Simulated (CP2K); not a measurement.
# A workflow on SnH3 (SMILES [SnH3]), part 2 of 2

CP2K 2026.2. Earlier steps stand in the parts before.

## Step 5: The quartet: a structure relaxation at GFN1-xTB (run 4)

File molecule.inp:

```
&FORCE_EVAL
   METHOD QUICKSTEP
   &DFT
      CHARGE 0
      MULTIPLICITY 4
      SPIN_POLARIZED T
      &QS
         METHOD XTB
         EPS_DEFAULT 1.0E-10
         &XTB
            GFN_TYPE 1
            CHECK_ATOMIC_CHARGES F
         &END XTB
      &END QS
      &POISSON
         PERIODIC NONE
         POISSON_SOLVER ANALYTIC
      &END POISSON
      # SCF settings
      &SCF
         SCF_GUESS ATOMIC
         EPS_SCF 1.0E-07
         MAX_SCF 100
         ADDED_MOS 8
         &DIAGONALIZATION
            ALGORITHM STANDARD
         &END DIAGONALIZATION
         &MIXING
            METHOD BROYDEN_MIXING
            ALPHA 0.2
            NBUFFER 8
         &END MIXING
      &END SCF
      # extra output
      &PRINT
         &MOMENTS
            PERIODIC F
            REFERENCE COM
            MAX_MOMENT 1
         &END MOMENTS
         &MULLIKEN OFF
         &END MULLIKEN
         &HIRSHFELD OFF
         &END HIRSHFELD
      &END PRINT
   &END DFT
   &SUBSYS
      &CELL
         ABC [angstrom] 18.1 18.4 18.1
         PERIODIC NONE
      &END CELL
      &COORD
         UNIT bohr
         Sn    17.9832536    16.8064286    16.1935526
         H     19.0996830    17.4184995    19.2134389
         H     15.1592223    15.2799834    16.8535300
         H     16.9125575    19.7707475    15.2951088
      &END COORD
      &TOPOLOGY
         &CENTER_COORDINATES
         &END CENTER_COORDINATES
      &END TOPOLOGY
   &END SUBSYS
&END FORCE_EVAL

# ionic moves
&MOTION
   &GEO_OPT
      OPTIMIZER LBFGS
      MAX_ITER 100
      MAX_FORCE 4.5E-04
      RMS_FORCE 3.0E-04
   &END GEO_OPT
   &PRINT
      &TRAJECTORY
         &EACH
            GEO_OPT 1
         &END EACH
      &END TRAJECTORY
      &FORCES ON
         &EACH
            GEO_OPT 1
         &END EACH
      &END FORCES
      &RESTART OFF
      &END RESTART
      &RESTART_HISTORY OFF
      &END RESTART_HISTORY
   &END PRINT
&END MOTION

&GLOBAL
   PROJECT_NAME molecule
   RUN_TYPE GEO_OPT
   PRINT_LEVEL LOW
&END GLOBAL
```

Command:

```sh
$ OMP_NUM_THREADS=1 cp2k.psmp -i molecule.inp -o molecule.out
```

What it wrote:

```text
CP2K| version string:                                       CP2K version 2026.2
 CP2K| Input file name                                              molecule.inp

[... 83 lines left out ...]
  Step     Update method      Time    Convergence         Total energy    Change
[... 105 lines left out ...]
  Repulsive potential energy:                                   0.00794104888410
[... 1 line left out ...]
  DFTB3 3rd order energy:                                       0.00010122302971
[... 3 lines left out ...]
  Total energy:                                                -3.72275804331547
[... 1 line left out ...]
 *******************************************************************************
 *   ___                                                                       *
 *  /   \                                                                      *
 * [ABORT]                                                                     *
 *  \___/     SCF run NOT converged. To continue the calculation regardless,   *
 *    |             please set the keyword IGNORE_CONVERGENCE_FAILURE.         *
 *  O/|                                                                        *
 * /| |                                                                        *
 * / \                                                            qs_scf.F:702 *
 *******************************************************************************

 ===== Routine Calling Stack =====

            8 scf_env_do_scf
            7 qs_energies
            6 qs_forces
            5 cp_eval_at
            4 cp_opt_gopt_step
            3 geoopt_lbfgs
            2 cp_geo_opt
            1 CP2K
```

Run time: 1.8 s. Hardware: 1 thread of Intel Xeon Platinum 8259CL at 2.50GHz (Skylake/Cascade Lake), shared host; peak memory 0.19 GiB.

The run stopped without converging.

## Step 6: The quartet: a geometry optimisation at GFN1-xTB (run 5)

File mol.inp:

```
&GLOBAL
  PROJECT mol
  RUN_TYPE GEO_OPT
  PRINT_LEVEL LOW
&END GLOBAL

&FORCE_EVAL
  METHOD QS
  &DFT
    CHARGE 0
    MULTIPLICITY 4
    LSD T
    &QS
      METHOD XTB
      EPS_DEFAULT 1.0E-10
      &XTB
        GFN_TYPE 1
        CHECK_ATOMIC_CHARGES F
      &END XTB
    &END QS
    &POISSON
      PERIODIC NONE
      POISSON_SOLVER ANALYTIC
    &END POISSON
    &SCF
      SCF_GUESS ATOMIC
      EPS_SCF 1.0E-07
      MAX_SCF 40
      &OT ON
        MINIMIZER CG
        PRECONDITIONER FULL_SINGLE_INVERSE
      &END OT
      &OUTER_SCF
        EPS_SCF 1.0E-07
        MAX_SCF 10
      &END OUTER_SCF
    &END SCF
    &PRINT
      &MOMENTS
        PERIODIC F
        REFERENCE COM
        MAX_MOMENT 1
      &END MOMENTS
      &MULLIKEN OFF
      &END MULLIKEN
      &HIRSHFELD OFF
      &END HIRSHFELD
    &END PRINT
  &END DFT
  &SUBSYS
    &CELL
      ABC [angstrom] 18.1 18.4 18.1
      PERIODIC NONE
    &END CELL
    &COORD
      UNIT bohr
      Sn    17.9832536    16.8064286    16.1935526
      H     19.0996830    17.4184995    19.2134389
      H     15.1592223    15.2799834    16.8535300
      H     16.9125575    19.7707475    15.2951088
    &END COORD
    &TOPOLOGY
      &CENTER_COORDINATES
      &END CENTER_COORDINATES
    &END TOPOLOGY
  &END SUBSYS
&END FORCE_EVAL

&MOTION
  &GEO_OPT
    OPTIMIZER LBFGS
    MAX_ITER 100
    MAX_FORCE 4.5E-04
    RMS_FORCE 3.0E-04
  &END GEO_OPT
  &PRINT
    &TRAJECTORY
      &EACH
        GEO_OPT 1
      &END EACH
    &END TRAJECTORY
    &FORCES ON
      &EACH
        GEO_OPT 1
      &END EACH
    &END FORCES
    &RESTART OFF
    &END RESTART
    &RESTART_HISTORY OFF
    &END RESTART_HISTORY
  &END PRINT
&END MOTION
```

Command:

```sh
$ OMP_NUM_THREADS=1 cp2k.psmp -i mol.inp -o mol.out
```

What it wrote:

```text
CP2K| version string:                                       CP2K version 2026.2
[...]
 GLOBAL| Method name                                                        CP2K
[...]
 GLOBAL| Run type                                                        GEO_OPT
[...]
                             - Atoms:                                          4
[...]
                             - Spherical basis functions:                     15
[...]
 Number of electrons:                                                          5
[...]
     1 OT CG       0.80E-01    0.0     0.03847426        -3.7046152356 -3.70E+00
[...]
  *** SCF run converged in    23 steps ***
[...]
 ENERGY| Total FORCE_EVAL ( QS ) energy [hartree]             -3.719735733419935
[...]
 OPT| Step number                                                              1
[...]
 OPT| Total energy [hartree]                                       -3.7658625282
[...]
 OPT| Step number                                                             26
[...]
 OPT| Total energy [hartree]                                       -3.8332100901
[...]
 OPT| Step number                                                             27
[...]
 OPT| Total energy [hartree]                                       -3.8332101033
[...]
 ***                    GEOMETRY OPTIMIZATION COMPLETED                      ***
[...]
    11 OT CG       0.24E+00    0.0     0.00000009        -3.8332101033 -8.33E-13
  *** SCF run converged in    11 steps ***
[...]
 TB_DIPOLE| Moment [Debye]         -0.77553118      -0.44941586       0.06870946
 TB_DIPOLE| Derivative [a.u.]       0.00000000       0.00000000       0.00000000
 ENERGY| Total FORCE_EVAL ( QS ) energy [hartree]             -3.833210103348886
[...]
```

It took 44 s on 1 thread of Intel Xeon Platinum 8259CL at 2.50GHz (Skylake/Cascade Lake), shared host; peak memory 0.19 GiB.

Step by step:

```
step  energy from the first frame kept (eV)  largest force (eV/Å)
   1                                 0.0000                1.7714
   3                                -0.5384                0.5425
   5                                -0.6532                0.1725
   7                                -0.6559                0.0293
   9                                -0.7188                1.5794
  11                                -0.7538                1.5025
  13                                -0.9065                0.4237
  15                                -1.1366                1.1050
  17                                -1.3745                1.2461
  19                                -1.5316                1.3700
  21                                -1.7664                0.8594
  23                                -1.8312                0.0620
  25                                -1.8326                0.0096
  27                                -1.8326                0.0025
  28                                -1.8326                0.0025
```

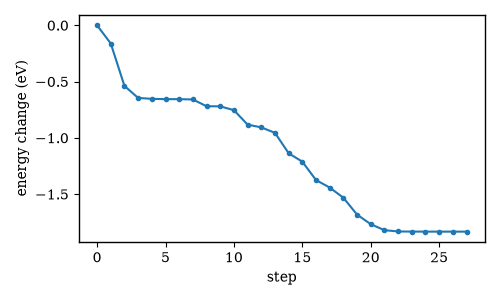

Energy along the run.

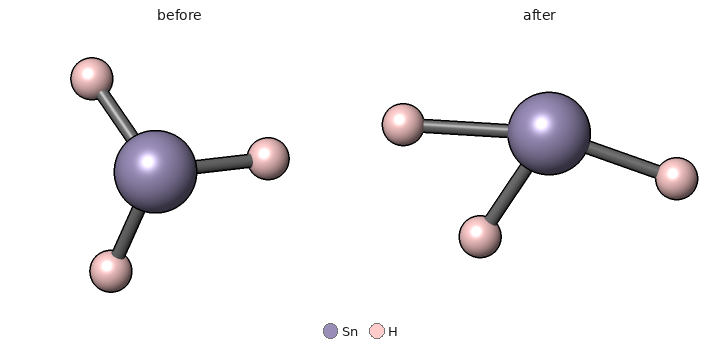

Before and after, at one scale.

After the run. Bond lengths: Sn1–H2 2.025 Å, Sn1–H3 1.850 Å, Sn1–H4 1.884 Å. Angles: H2–Sn1–H3 61.4°, H2–Sn1–H4 162.5°, H3–Sn1–H4 101.1°.

## Step 7: Energy and gradient at GFN1-xTB (run 6)

File run.inp:

```
&GLOBAL
   PROJECT run
   RUN_TYPE ENERGY_FORCE
   PRINT_LEVEL MEDIUM
&END
&FORCE_EVAL
   METHOD QS
   &DFT
      CHARGE 0
      MULTIPLICITY 2
      LSD T
      &QS
         METHOD XTB
         EPS_DEFAULT 1.0E-10
         &XTB
            GFN_TYPE 1
            CHECK_ATOMIC_CHARGES F
         &END
      &END
      &POISSON
         PERIODIC NONE
         POISSON_SOLVER ANALYTIC
      &END
      &SCF
         SCF_GUESS ATOMIC
         EPS_SCF 1.0E-07
         MAX_SCF 150
         ADDED_MOS 2
         &DIAGONALIZATION
            ALGORITHM STANDARD
         &END
         &MIXING
            METHOD BROYDEN_MIXING
            ALPHA 0.4
            NBUFFER 8
         &END
         &SMEAR ON
            METHOD FERMI_DIRAC
            ELECTRONIC_TEMPERATURE [K] 300
         &END
      &END
      &PRINT
         &MOMENTS
            PERIODIC F
            REFERENCE COM
            MAX_MOMENT 1
         &END
         &MO ON
            ENERGIES T
            OCCUPATION_NUMBERS T
            NDIGITS 6
            &EACH
               QS_SCF 0
            &END
            ADD_LAST NUMERIC
         &END
         &HIRSHFELD OFF
         &END
      &END
   &END
   &SUBSYS
      &CELL
         ABC [angstrom] 17.7 18.5 18.7
         PERIODIC NONE
      &END
      &COORD
         UNIT bohr
         Sn    18.1431358    17.8896290    16.4818190
         H     18.7889799    15.2045871    19.1313057
         H     15.5458490    15.7027813    17.3148858
         H     16.5670286    19.9191212    14.0186101
      &END
      &TOPOLOGY
         &CENTER_COORDINATES
         &END
      &END
   &END
   &PRINT
      &FORCES ON
      &END
   &END
&END
```

Command:

```sh
$ OMP_NUM_THREADS=1 cp2k.psmp -i run.inp -o run.out
```

What it wrote:

```text
CP2K| version string:                                       CP2K version 2026.2
[...]
 GLOBAL| Method name                                                        CP2K
[...]
 GLOBAL| Run type                                                   ENERGY_FORCE
[...]
                             - Atoms:                                          4
[...]
                             - Spherical basis functions:                     15
[...]
 Number of electrons:                                                          4
[...]
     1 NoMix/Diag. 0.40E+00    0.0     0.28382159        -3.9724589281 -3.97E+00
[...]
    17 Broy./Diag. 0.40E+00    0.0     0.00000003        -3.9793442226 -5.56E-08
  *** SCF run converged in    17 steps ***
[...]
  Fermi energy:                                                -0.36700942083247
[...]
 TB_DIPOLE| Moment [Debye]          0.92461498       0.69513320      -0.22287824
 TB_DIPOLE| Derivative [a.u.]       0.00000000       0.00000000       0.00000000
[...]
 ENERGY| Total FORCE_EVAL ( QS ) energy [hartree]             -3.979344225123804
 FORCES| Atomic forces [hartree/bohr]
 FORCES|   Atom     x               y               z               |f|
 FORCES|      1  1.40725827E-03 -2.54685777E-02  2.31192499E-02   3.44256960E-02
 FORCES|      2  1.21567771E-02  1.26015555E-02 -5.98733166E-03   1.85049877E-02
 FORCES|      3 -7.30935358E-03  1.68527406E-02 -1.80103192E-02   2.57257286E-02
 FORCES|      4 -6.25468178E-03 -3.98571836E-03  8.78400970E-04   7.46850609E-03
 FORCES| Sum     7.80625564E-18  6.93889390E-18  6.61363325E-18
 FORCES| Total atomic force                                       1.23622822E-17
[...]
```

Wall time 1.2 s (1 thread of Intel Xeon Platinum 8259CL at 2.50GHz (Skylake/Cascade Lake), shared host); peak memory 0.2 GiB.

## Step 8: What came out

This closing draws on all 2 parts.

```
                                                 quantity                                   value
                             quartet, run 3: total energy                             -3.71974 Eh
quartet, run 3: dipole moment (from atomic charges alone)                                  1.14 D
       quartet, run 3: HOMO energy (highest over α and β)                                -3.49 eV
                        quartet, run 3: dispersion energy                            -1.43 kJ/mol
                 quartet, run 3: largest force on an atom                              5.045 eV/Å
                  quartet, run 5: total energy at the end                             -3.83321 Eh
quartet, run 5: dipole moment (from atomic charges alone)                                  0.90 D
                        quartet, run 5: dispersion energy                            -1.52 kJ/mol
                                          run 1, GFN1-xTB  no result (the spin typed was ignored)
                                           quartet, run 2               no result (not converged)
                                           quartet, run 4               no result (not converged)
                                          run 6, GFN1-xTB  no result (the spin typed was ignored)
```

What this shows: The dipole (quartet, run 3) comes from point charges on the atoms alone, without atomic dipoles, so it is partial. The dipole (quartet, run 5) comes from point charges on the atoms alone, without atomic dipoles, so it is partial. The optimisation (quartet, run 5) took 27 steps and changed the energy by -3.088 eV. 2 of the 6 runs did not end normally. 2 of the 6 runs ended normally but are set aside, since settings or state are in doubt.
